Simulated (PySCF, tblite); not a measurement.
# H₂Se: protonation, part 2 of 2

tblite 0.8.0 and PySCF 2.14.0. Atoms count from 0.

## 8. Harmonic vibrations with GFN2-xTB

What the job is given:

```
{"job": {"kind": "ir", "xc": "GFN2-xTB", "basis": "xTB"}, "charge": 1, "multiplicity": 1}
Se     0.007089     0.707822    -0.086943
H     -1.057767    -0.280734     0.018205
H      1.056892    -0.283398     0.105273
H     -0.051166     1.040353     1.330001
```

Log:

```text
mode    cm-1     km/mol
  1     897.0     10.29
  2     956.6     14.24
  3     956.8     14.35
  4    1996.4    107.68
  5    1997.3    108.22
  6    2006.7     20.28
ZPE 52.701  H(298)-E 62.994  G(298)-E -3.452 kJ/mol  S 222.86 J/(mol K)
```

The strongest bands and the atoms that carry them (share of the mass-weighted mode):

| cm⁻¹ | km/mol | atoms |
| --- | --- | --- |
| 897 | 10.3 | H2 33 %, H1 32 %, H3 32 % |
| 957 | 14.2 | H2 48 %, H1 33 %, H3 17 % |
| 957 | 14.3 | H3 49 %, H1 33 %, H2 18 % |
| 1996 | 107.7 | H1 71 %, H3 18 % |
| 1997 | 108.2 | H2 52 %, H3 46 % |
| 2007 | 20.3 | H2 37 %, H3 35 %, H1 28 % |

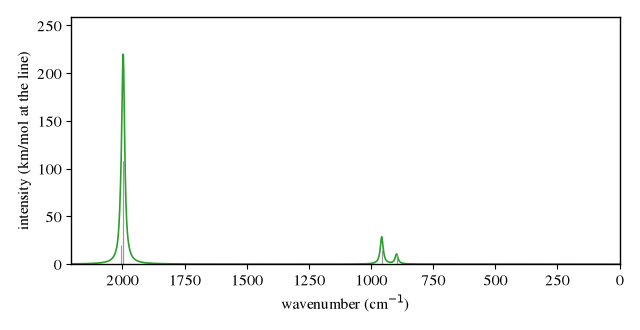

The infrared spectrum from these modes, unscaled. Lines are broadened to a width of 14 cm⁻¹ (Lorentzian).

## 9. Relaxing the molecule at PBE0-D3(BJ)/def2-SVP

This step treats H3Se+, `[SeH3+]`.

What the job is given:

```
{"job": {"xc": "PBE0", "basis": "def2-SVP", "d3": "d3bj", "grid": 1, "kind": "geom"}, "charge": 1, "multiplicity": 1}
Se     0.007089     0.707822    -0.086943
H     -1.057767    -0.280734     0.018205
H      1.056892    -0.283398     0.105273
H     -0.051166     1.040353     1.330001
```

Log:

```text
step   0  E = -2402.44869380  max force = 0.012793
step   1  E = -2402.44925381  max force = 0.006515
step   2  E = -2402.44946123  max force = 0.000390
step   3  E = -2402.44946219  max force = 0.000023
optimisation converged
```

Run time: 2.1 s. Hardware: 1 thread of Arm Neoverse V1, shared host.

Relaxation path:

```
step  energy from step 0 (eV)  largest force component (eV/Å)
   0                   0.0000                          0.6578
   1                  -0.0152                          0.3350
   2                  -0.0209                          0.0201
   3                  -0.0209                          0.0012
```

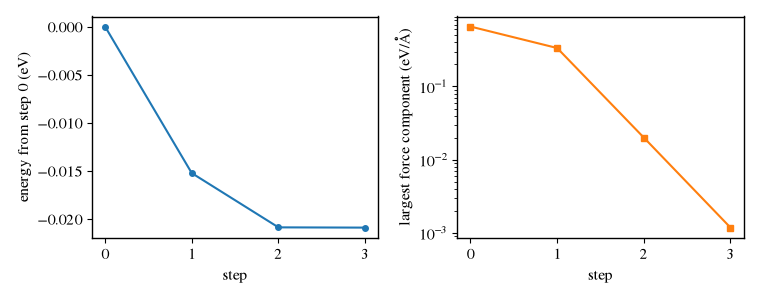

Energy and force, step by step.

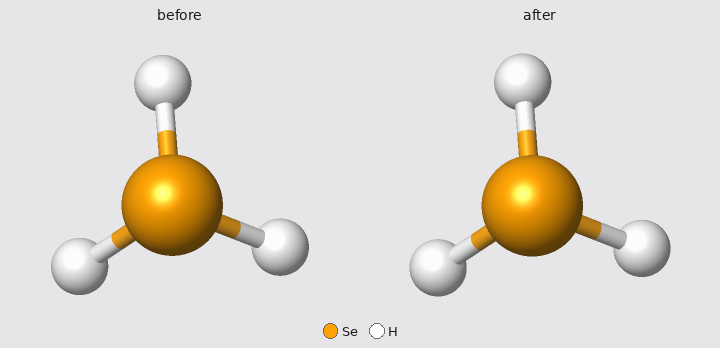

The geometry before (left) and after (right).

Close pairs (by a distance rule), those that changed most:

```
  bond  before (Å)  after (Å)  change (Å)
Se0–H2       1.457      1.482      +0.025
Se0–H3       1.457      1.482      +0.025
Se0–H1       1.457      1.482      +0.025
```

The next job starts from the end point, and lists it.

```
                         at the end point                value
  point group (found at 0.08 Å tolerance)                  C3v
rotational constants (GHz, main isotopes)  119.3, 119.2, 108.5
```

## 10. Harmonic vibrations (H₃Se+): PBE0-D3(BJ)/def2-SVP

What the job is given:

```
{"job": {"xc": "PBE0", "basis": "def2-SVP", "d3": "d3bj", "grid": 2, "kind": "hessian"}, "charge": 1, "multiplicity": 1}
Se     0.006958     0.717926    -0.094527
H     -1.073643    -0.290410     0.011886
H      1.074079    -0.291343     0.101616
H     -0.053039     1.048525     1.348722
```

Log:

```text
coarse grid: 14752 points
cycle   1  E = -2402.4341439906  dE = -6.152e-01  |g| = 2.421e-01  |ddm| = 1.688e+00
cycle   2  E = -2402.4447821374  dE = -1.064e-02  |g| = 1.996e-01  |ddm| = 6.009e-01
cycle   3  E = -2402.4493960026  dE = -4.614e-03  |g| = 1.800e-02  |ddm| = 1.789e-01
cycle   4  E = -2402.4494548659  dE = -5.886e-05  |g| = 4.671e-03  |ddm| = 1.898e-02
cycle   5  E = -2402.4494618566  dE = -6.991e-06  |g| = 1.020e-03  |ddm| = 5.662e-03
final grid: 29192 points
cycle   6  E = -2402.4494551689  dE = -6.819e-08  |g| = 1.074e-03  |ddm| = 2.685e-03
cycle   7  E = -2402.4494551987  dE = -2.979e-08  |g| = 1.146e-03  |ddm| = 2.371e-03
cycle   8  E = -2402.4494554259  dE = -2.273e-07  |g| = 5.127e-05  |ddm| = 1.078e-03
cycle   9  E = -2402.4494554269  dE = -9.663e-10  |g| = 1.716e-06  |ddm| = 6.769e-05
cycle  10  E = -2402.4494554269  dE = -4.547e-12  |g| = 2.095e-07  |ddm| = 2.575e-06
converged SCF energy = -2402.4494554269

mode    cm-1
  1     962.5
  2    1076.8
  3    1076.9
  4    2403.5
  5    2419.2
  6    2419.4
ZPE 61.957  H(298)-E 72.128  G(298)-E 5.707 kJ/mol  S 222.78 J/(mol K)
```

Wall time 6.8 s (1 thread of Arm Neoverse V1, shared host); peak memory 0.6 GiB.

Zero-point energy 61.96 kJ/mol (xTB gave 52.70).

## 11. Single point (H3Se+): wB97X-D3(BJ)/def2-TZVP

Geometry: PBE0-D3(BJ)/def2-SVP.

What the job is given:

```
{"job": {"kind": "sp", "xc": "wB97X", "basis": "def2-TZVP", "d3": "d3bj", "grid": 2}, "charge": 1, "multiplicity": 1}
Se     0.006958     0.717926    -0.094527
H     -1.073643    -0.290410     0.011886
H      1.074079    -0.291343     0.101616
H     -0.053039     1.048525     1.348722
```

Log:

```text
coarse grid: 14752 points
cycle   1  E = -2402.9210158067  dE = -6.238e-01  |g| = 4.369e-01  |ddm| = 1.346e+00
cycle   2  E = -2402.9550537334  dE = -3.404e-02  |g| = 3.205e-01  |ddm| = 4.838e-01
cycle   3  E = -2402.9630812243  dE = -8.027e-03  |g| = 2.947e-02  |ddm| = 1.570e-01
cycle   4  E = -2402.9633356185  dE = -2.544e-04  |g| = 6.573e-03  |ddm| = 3.868e-02
cycle   5  E = -2402.9633584185  dE = -2.280e-05  |g| = 1.646e-03  |ddm| = 9.570e-03
cycle   6  E = -2402.9633598924  dE = -1.474e-06  |g| = 4.129e-04  |ddm| = 2.565e-03
final grid: 29192 points
cycle   7  E = -2402.9633669835  dE = -6.579e-08  |g| = 3.304e-04  |ddm| = 6.027e-04
cycle   8  E = -2402.9633669939  dE = -1.040e-08  |g| = 2.675e-04  |ddm| = 3.541e-04
cycle   9  E = -2402.9633670000  dE = -6.055e-09  |g| = 1.809e-05  |ddm| = 1.171e-04
converged SCF energy = -2402.9633670000
```

It took 0.75 s on 1 thread of Arm Neoverse V1, shared host; peak memory 0.46 GiB.

## 12. Single point (H₂Se): wB97X-D3(BJ)/def2-TZVP in N,N-dimethylformamide

Geometry: PBE0-D3(BJ)/def2-SVP.

What the job is given:

```
{"job": {"kind": "sp", "xc": "wB97X", "basis": "def2-TZVP", "d3": "d3bj", "grid": 2, "solvent": "N,N-dimethylformamide"}, "charge": 0, "multiplicity": 1}
Se     0.010444     0.683352    -0.005529
H     -1.044300    -0.339688    -0.019711
H      1.056388    -0.348767    -0.000925
```

Log:

```text
final grid: 23824 points
cycle   1  E = -2402.6836467574  dE = -3.776e-04  |g| = 8.914e-03  |ddm| = 5.135e-02
cycle   2  E = -2402.6836903554  dE = -4.360e-05  |g| = 4.525e-03  |ddm| = 2.306e-02
cycle   3  E = -2402.6836967662  dE = -6.411e-06  |g| = 2.200e-03  |ddm| = 7.022e-03
cycle   4  E = -2402.6836987097  dE = -1.943e-06  |g| = 4.233e-04  |ddm| = 5.329e-03
cycle   5  E = -2402.6836988571  dE = -1.475e-07  |g| = 4.632e-05  |ddm| = 1.902e-03
cycle   6  E = -2402.6836988591  dE = -2.014e-09  |g| = 5.976e-06  |ddm| = 2.020e-04
converged SCF energy = -2402.6836988591
```

Run time: 0.51 s. Hardware: 1 thread of Arm Neoverse V1, shared host; peak memory 0.46 GiB.

## 13. Single point (H3Se+): wB97X-D3(BJ)/def2-TZVP in N,N-dimethylformamide

Geometry: PBE0-D3(BJ)/def2-SVP.

What the job is given:

```
{"job": {"kind": "sp", "xc": "wB97X", "basis": "def2-TZVP", "d3": "d3bj", "grid": 2, "solvent": "N,N-dimethylformamide"}, "charge": 1, "multiplicity": 1}
Se     0.006958     0.717926    -0.094527
H     -1.073643    -0.290410     0.011886
H      1.074079    -0.291343     0.101616
H     -0.053039     1.048525     1.348722
```

Log:

```text
final grid: 29192 points
cycle   1  E = -2403.0768532882  dE = -4.195e-04  |g| = 9.112e-03  |ddm| = 4.798e-02
cycle   2  E = -2403.0768865926  dE = -3.330e-05  |g| = 3.620e-03  |ddm| = 1.938e-02
cycle   3  E = -2403.0768903695  dE = -3.777e-06  |g| = 1.901e-03  |ddm| = 5.445e-03
cycle   4  E = -2403.0768912284  dE = -8.590e-07  |g| = 3.814e-04  |ddm| = 2.996e-03
cycle   5  E = -2403.0768913308  dE = -1.024e-07  |g| = 4.996e-05  |ddm| = 1.522e-03
cycle   6  E = -2403.0768913330  dE = -2.204e-09  |g| = 7.518e-06  |ddm| = 2.019e-04
converged SCF energy = -2403.0768913330
```

Wall time 0.68 s (1 thread of Arm Neoverse V1, shared host); peak memory 0.46 GiB.

## 14. Protonation: wB97X-D3(BJ)/def2-TZVP

This step combines the energies above: geometries from PBE0-D3(BJ)/def2-SVP, zero-point and thermal terms from PBE0-D3(BJ)/def2-SVP.

What the job is given:

```
{"job": {"kind": "pa", "geom": {"xc": "PBE0", "basis": "def2-SVP", "d3": "d3bj", "grid": 1}, "hess": 1, "level": {"xc": "wB97X", "basis": "def2-TZVP", "d3": "d3bj", "solvents": ["N,N-dimethylformamide"]}}, "charge": 0, "multiplicity": 1}
Se     0.010444     0.683352    -0.005529
H     -1.044300    -0.339688    -0.019711
H      1.056388    -0.348767    -0.000925
```

Output (the driver's rows laid out field by field):

```text
protonation site by site, wB97X-D3(BJ)/def2-TZVP // PBE0-D3(BJ)/def2-SVP

row 1
  formula                 H3Se
  charge                  1
  multiplicity            1
  smiles                  [SeH3+]
  kept                    yes
  pieces                  1
  point_group             C3v
  atom                    0
  element                 Se
  electronic              744.04
  enthalpy                724.03
  free_energy             692.59
  solution                N,N-dimethylformamide 980.88
  share_gas               1.0
  share_solution          N,N-dimethylformamide 1.0
```

Run time: 18 s. Hardware: 1 thread of Arm Neoverse V1, shared host; peak memory 0.46 GiB.

Energy given off on adding a proton (kJ/mol, gas phase, 298 K for the thermal columns):

```
site  product  electronic  enthalpy  free energy
 Se0  [SeH3+]       744.0     724.0        692.6
```

Free energies in a continuum (kJ/mol, same sign; the bare proton is left unsolvated, so these are no solution acidities or basicities): N,N-dimethylformamide: Se0 980.9.

## 15. Summary of results

This closing draws on all 2 parts.

| quantity | value |
| --- | --- |
| strongest single infrared mode (GFN2-xTB) | 2121 cm⁻¹, 392 km/mol |
| zero-point energy (GFN2-xTB) | 7.4 kcal/mol |
| point group | C2v |
| rotational constants (main isotopes) | 243.43, 227.25, 117.53 GHz |
| proton affinity (−ΔH), Se0 (wB97X-D3(BJ)/def2-TZVP) | 724.0 kJ/mol |

**Reading.** All 3 modes are real, so the xTB geometry is a minimum. The strongest single mode, at 2121 cm⁻¹, moves mainly H1 and H2. Unscaled tight-binding wavenumbers are off by several per cent, some by more. Its intensities can rank the bands wrongly. The optimisation took 3 steps and gained 0.024 eV; among the close pairs (by a distance rule), Se0–H1 changed most, from 1.437 to 1.469 Å (PBE0/def2-SVP). Steps that list no spin-orbit terms leave them out, which matters at and beside the heavy atoms. The proton affinity (−ΔH) at Se0 is 724.0 kJ/mol at wB97X-D3(BJ)/def2-TZVP; zero-point and thermal terms move it by -20.0 kJ/mol from the electronic value.
